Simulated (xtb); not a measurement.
**Property calculation, with input and output: GaBNH₄F**

The run: property calculation of GaBNH₄F, SMILES B[NH][GaH][F]. Method and program: GFN2-xTB, ALPB solvent toluene (xtb 6.7.1).

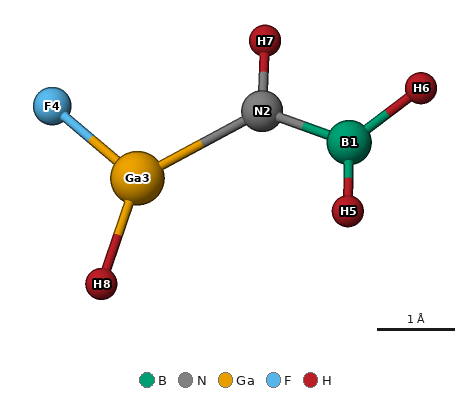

Figure 1. The structure (ball-and-stick view, seen at a tilt; atoms are numbered from 1 in the order of the input). Sticks mark near contacts.

**The input (start.xyz)**
```
8

B      0.49042500     1.37626200    -0.51845300
N      0.12382500     0.27671200     0.26481700
Ga    -0.54474500    -1.39006800    -0.23406300
F     -0.85015500    -2.43375800     1.13018700
H      0.39761000     1.30304000    -1.50852000
H      0.89334500     2.34842200    -0.00280300
H      0.22482500     0.37115200     1.27385700
H     -0.84976500    -1.94218800    -1.62772300
```

Machine: 1 thread of Intel Xeon (Sapphire Rapids), 192 GiB of memory available, shared host.

Run as:
```bash
xtb start.xyz --alpb toluene --vfukui > start.out 2> xtb.err
```

**Output**
```
* xtb version 6.7.1
   ID    Z sym.   atoms
    1    5 B      1
    2    7 N      2
    3   31 Ga     3
    4    9 F      4
    5    1 H      5-8

           -------------------------------------------------
          |                Calculation Setup                |
           -------------------------------------------------

          program call               : xtb start.xyz --alpb toluene --vfukui
          coordinate file            : start.xyz
          omp threads                :                     1

           -------------------------------------------------
          |                 G F N 2 - x T B                 |
           -------------------------------------------------

      * Hamiltonian:
        H0-scaling (s, p, d)           1.850000    2.230000    2.230000
        zeta-weighting                 0.500000
      * Dispersion:
        s8                             2.700000
        a1                             0.520000
        a2                             5.000000
        s9                             5.000000
      * Repulsion:
        kExp                           1.500000    1.000000
        rExp                           1.000000
      * Coulomb:
        alpha                          2.000000
        third order                    shell-resolved
        anisotropic                    true
        a3                             3.000000
        a5                             4.000000
        cn-shift                       1.200000
        cn-exp                         4.000000
        max-rad                        5.000000

      * Solvation model:               ALPB
        Solvent                        toluene
        Parameter file                 internal GFN2-xTB/ALPB
        Dielectric constant                7.0000E+00
        Reference state                gsolv [1 M gas/solution]
        Free energy shift                  2.2081E-03 Eh       1.3856E+00 kcal/mol
        Temperature                        2.9815E+02 K
        Density                            8.6700E-01 kg/L
        Solvent mass                       7.8110E+01 g/mol
        Interaction kernel             P16
        Born radius scaling (c1)           1.7172E+00
        Born radii integrator          GBOBC
        Born offset                        0.0000E+00 a0       0.0000E+00 AA
        H-bond correction              false
        Ion screening                  false
        Surface tension                    1.0000E-05 Eh       1.5569E+01 dyn/cm
        Grid points                               230 per atom

          ...................................................
          :                      SETUP                      :
          :.................................................:
          :  # basis functions                  26          :
          :  # atomic orbitals                  25          :
          :  # shells                           13          :
          :  # electrons                        22          :
          :  max. iterations                   250          :
          :  Hamiltonian                  GFN2-xTB          :
          :  restarted?                      false          :
          :  GBSA solvation                   true          :
          :  PC potential                    false          :
          :  electronic temp.          300.0000000     K    :
          :  accuracy                    1.0000000          :
          :  -> integral cutoff          0.2500000E+02      :
          :  -> integral neglect         0.1000000E-07      :
          :  -> SCF convergence          0.1000000E-05 Eh   :
          :  -> wf. convergence          0.1000000E-03 e    :
          :  Broyden damping             0.4000000          :
          :  net charge                          0          :
          :  unpaired electrons                  0          :
          ...................................................

 iter      E             dE          RMSdq      gap      omega  full diag
   1    -12.1966475 -0.121966E+02  0.175E+01    3.81       0.0  T
   2    -12.3041213 -0.107474E+00  0.104E+01    4.66       1.0  T
   3    -12.3100875 -0.596622E-02  0.454E+00    3.71       1.0  T
   4    -12.3112077 -0.112015E-02  0.131E+00    3.94       1.0  T
   5    -12.3167685 -0.556084E-02  0.759E-01    3.80       1.0  T
   6    -12.3168736 -0.105099E-03  0.406E-01    3.86       1.0  T
   7    -12.3169425 -0.688954E-04  0.145E-01    3.90       1.0  T
   8    -12.3169463 -0.374611E-05  0.417E-02    3.92       1.0  T
   9    -12.3169482 -0.192314E-05  0.598E-03    3.91       5.9  T
  10    -12.3169480  0.160918E-06  0.922E-03    3.91       3.8  T
  11    -12.3169483 -0.220594E-06  0.189E-03    3.91      18.7  T
  12    -12.3169483 -0.155802E-07  0.377E-04    3.91      93.7  T
  13    -12.3169483 -0.633442E-09  0.608E-05    3.91     581.3  T

   *** convergence criteria satisfied after 13 iterations ***

         #    Occupation            Energy/Eh            Energy/eV
      -------------------------------------------------------------
         1        2.0000           -0.8016441             -21.8138
       ...           ...                  ...                  ...
         5        2.0000           -0.4979841             -13.5508
         6        2.0000           -0.4969649             -13.5231
         7        2.0000           -0.4925399             -13.4027
         8        2.0000           -0.4749482             -12.9240
         9        2.0000           -0.4517974             -12.2940
        10        2.0000           -0.4346184             -11.8266
        11        2.0000           -0.4128624             -11.2346 (HOMO)
        12                         -0.2690290              -7.3207 (LUMO)
        13                         -0.2123765              -5.7791
        14                         -0.1598159              -4.3488
        15                         -0.0695094              -1.8914
        16                         -0.0131020              -0.3565
       ...                                ...                  ...
        25                          1.2297212              33.4624
      -------------------------------------------------------------
                  HL-Gap            0.1438334 Eh            3.9139 eV
             Fermi-level           -0.3409457 Eh           -9.2776 eV

 SCC (total)                   0 d,  0 h,  0 min,  0.004 sec
 SCC setup                      ...        0 min,  0.000 sec (  4.367%)
 Dispersion                     ...        0 min,  0.000 sec (  1.005%)
 classical contributions        ...        0 min,  0.000 sec (  0.174%)
 integral evaluation            ...        0 min,  0.001 sec ( 14.726%)
 iterations                     ...        0 min,  0.002 sec ( 51.810%)
 molecular gradient             ...        0 min,  0.001 sec ( 25.733%)
 printout                       ...        0 min,  0.000 sec (  1.959%)

         :::::::::::::::::::::::::::::::::::::::::::::::::::::
         ::                     SUMMARY                     ::
         :::::::::::::::::::::::::::::::::::::::::::::::::::::
         :: total energy             -12.207057199574 Eh    ::
         :: total w/o Gsasa/hb       -12.200038898572 Eh    ::
         :: gradient norm              0.214340479286 Eh/a0 ::
         :: HOMO-LUMO gap              3.913906372402 eV    ::
         ::.................................................::
         :: SCC energy               -12.316947778209 Eh    ::
         :: -> isotropic ES            0.065346446642 Eh    ::
         :: -> anisotropic ES          0.004019263202 Eh    ::
         :: -> anisotropic XC         -0.000199519548 Eh    ::
         :: -> dispersion             -0.003417290086 Eh    ::
         :: -> Gsolv                  -0.009028354028 Eh    ::
         ::    -> Gelec               -0.002010053026 Eh    ::
         ::    -> Gsasa               -0.009226444141 Eh    ::
         ::    -> Ghb                  0.000000000000 Eh    ::
         ::    -> Gshift               0.002208143139 Eh    ::
         :: repulsion energy           0.109890578635 Eh    ::
         :: add. restraining           0.000000000000 Eh    ::
         :: total charge              -0.000000000000 e     ::
         :::::::::::::::::::::::::::::::::::::::::::::::::::::

Fukui index Calculation

Run single point for reduced species

 iter      E             dE          RMSdq      gap      omega  full diag
   1    -12.5160395 -0.125160E+02  0.148E+01    1.54       0.0  T
   2    -12.5325888 -0.165494E-01  0.104E+01    0.87       1.0  T
   3    -12.5295240  0.306487E-02  0.178E+00    0.73       1.0  T
   4    -12.5336307 -0.410674E-02  0.136E+00    0.45       1.0  T
   5    -12.5350633 -0.143257E-02  0.469E-01    0.69       1.0  T
   6    -12.5350913 -0.279933E-04  0.181E-01    0.64       1.0  T
   7    -12.5351192 -0.279784E-04  0.325E-02    0.68       1.1  T
   8    -12.5351197 -0.436064E-06  0.145E-02    0.67       2.4  T
   9    -12.5351198 -0.917623E-07  0.299E-03    0.67      11.8  T
  10    -12.5351198 -0.599824E-08  0.607E-04    0.67      58.3  T
  11    -12.5351198 -0.586301E-09  0.860E-05    0.67     410.9  T
     SCC iter.                  ...        0 min,  0.002 sec
     gradient                   ...        0 min,  0.001 sec

Run single point for oxidized species

 iter      E             dE          RMSdq      gap      omega  full diag
   1    -11.8223660 -0.118224E+02  0.304E+00    3.91       0.0  T
   2    -11.8207196  0.164639E-02  0.393E+00    4.55       1.0  T
   3    -11.8549937 -0.342741E-01  0.245E+00    4.67       1.0  T
   4    -11.8414649  0.135288E-01  0.178E+00    4.63       1.0  T
   5    -11.8562731 -0.148081E-01  0.778E-01    4.72       1.0  T
   6    -11.8557179  0.555195E-03  0.372E-01    4.68       1.0  T
   7    -11.8562948 -0.576881E-03  0.115E-01    4.72       1.0  T
   8    -11.8563172 -0.224074E-04  0.747E-02    4.73       1.0  T
   9    -11.8563390 -0.218096E-04  0.157E-02    4.74       2.3  T
  10    -11.8563395 -0.567302E-06  0.175E-03    4.74      20.1  T
  11    -11.8563395 -0.706658E-09  0.917E-04    4.74      38.5  T
  12    -11.8563395  0.722196E-10  0.339E-04    4.74     104.4  T
     SCC iter.                  ...        0 min,  0.002 sec
     gradient                   ...        0 min,  0.001 sec

Fukui functions:
     #        f(+)     f(-)     f(0)
     1B      -0.028   -0.023   -0.025
     2N       0.095    0.093    0.094
     3Ga      0.312    0.129    0.221
     4F       0.086    0.039    0.063
     5H       0.071    0.224    0.148
     6H       0.102    0.306    0.204
     7H       0.091    0.093    0.092
     8H       0.272    0.138    0.205
           -------------------------------------------------
          |                Property Printout                |
           -------------------------------------------------

    * Orbital Energies and Occupations

         #    Occupation            Energy/Eh            Energy/eV
      -------------------------------------------------------------
         1        2.0000           -0.8016441             -21.8138
         2        2.0000           -0.6134946             -16.6940
         3        2.0000           -0.5716855             -15.5564
         4        2.0000           -0.5297099             -14.4141
         5        2.0000           -0.4979841             -13.5508
         6        2.0000           -0.4969649             -13.5231
         7        2.0000           -0.4925399             -13.4027
         8        2.0000           -0.4749482             -12.9240
         9        2.0000           -0.4517974             -12.2940
        10        2.0000           -0.4346184             -11.8266
        11        2.0000           -0.4128624             -11.2346 (HOMO)
        12                         -0.2690290              -7.3207 (LUMO)
        13                         -0.2123765              -5.7791
        14                         -0.1598159              -4.3488
        15                         -0.0695094              -1.8914
        16                         -0.0131020              -0.3565
        17                          0.0228189               0.6209
        18                          0.0401464               1.0924
        19                          0.1390535               3.7838
        20                          0.3384029               9.2084
        21                          0.3892018              10.5907
        22                          0.4159931              11.3197
       ...                                ...                  ...
        25                          1.2297212              33.4624
      -------------------------------------------------------------
                  HL-Gap            0.1438334 Eh            3.9139 eV
             Fermi-level           -0.3409457 Eh           -9.2776 eV

     #   Z          covCN         q      C6AA      α(0)
     1   5 B        2.764     0.235    17.816     7.061
     2   7 N        2.506    -0.290    27.535     7.793
     3  31 Ga       2.439     0.251   212.376    32.681
     4   9 F        0.693    -0.292    12.245     4.132
     5   1 H        0.957    -0.060     4.337     3.255
     6   1 H        0.938    -0.100     5.572     3.691
     7   1 H        0.862     0.207     1.072     1.622
     8   1 H        0.910     0.050     2.322     2.384

 Mol. C6AA /au·bohr⁶  :       1149.560052
 Mol. C8AA /au·bohr⁸  :      57975.427960
 Mol. α(0) /au        :         62.617907

Wiberg/Mayer (AO) data.
largest (>0.10) Wiberg bond orders for each atom

 ---------------------------------------------------------------------------
     #   Z sym  total        # sym  WBO       # sym  WBO       # sym  WBO
 ---------------------------------------------------------------------------
     1   5 B    3.355 --     2 N    1.333     5 H    0.972     6 H    0.961
     2   7 N    3.488 --     1 B    1.333     3 Ga   1.049     7 H    0.891
                             8 H    0.164
     3  31 Ga   3.095 --     4 F    1.124     2 N    1.049     8 H    0.760
     4   9 F    1.243 --     3 Ga   1.124
     5   1 H    0.996 --     1 B    0.972
     6   1 H    0.990 --     1 B    0.961
     7   1 H    0.957 --     2 N    0.891
     8   1 H    0.997 --     3 Ga   0.760     2 N    0.164
 ---------------------------------------------------------------------------

Topologies differ in total number of bonds
Writing topology from bond orders to xtbtopo.mol

molecular dipole:
                 x           y           z       tot (Debye)
 q only:        0.154       0.512      -0.595
   full:        0.083       0.323      -0.571       1.681
molecular quadrupole (traceless):
                xx          xy          yy          xz          yz          zz
 q only:        1.768      -2.182      -4.299       2.185       5.732       2.531
  q+dip:        1.152      -1.832      -4.619       3.227       8.165       3.467
   full:        4.855      -4.108      -5.870       2.511       7.538       1.015

           -------------------------------------------------
          | TOTAL ENERGY              -12.207057199574 Eh   |
          | GRADIENT NORM               0.214340479286 Eh/α |
          | HOMO-LUMO GAP               3.913906372402 eV   |
           -------------------------------------------------

------------------------------------------------------------------------
------------------------------------------------------------------------
 total:
 *  cpu-time:     0 d,  0 h,  0 min,  0.020 sec
 * ratio c/w:     1.000 speedup
 SCF:
 *  cpu-time:     0 d,  0 h,  0 min,  0.004 sec
 * ratio c/w:     1.000 speedup
```

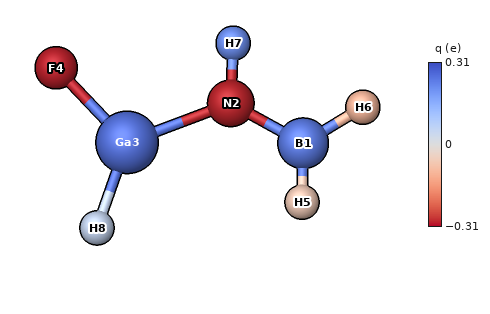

Figure 2. Mulliken charges, as the colour of each atom (ball-and-stick view, seen on its broad side; atoms are numbered from 1 in the order of the input). By element: B +0.24, N −0.29, Ga +0.25, F −0.29 and H −0.10 to +0.21 e.

**Key numbers**

- outcome: converged
- electrons treated: 22
- total energy: −12.207057 hartree
- dispersion energy: −0.003417 hartree
- solvation energy: −0.009028 hartree
- basis functions: 26
- HOMO: −11.23 eV
- LUMO: −7.32 eV
- dipole moment: 1.68 D
- peak memory: 0.068 GiB
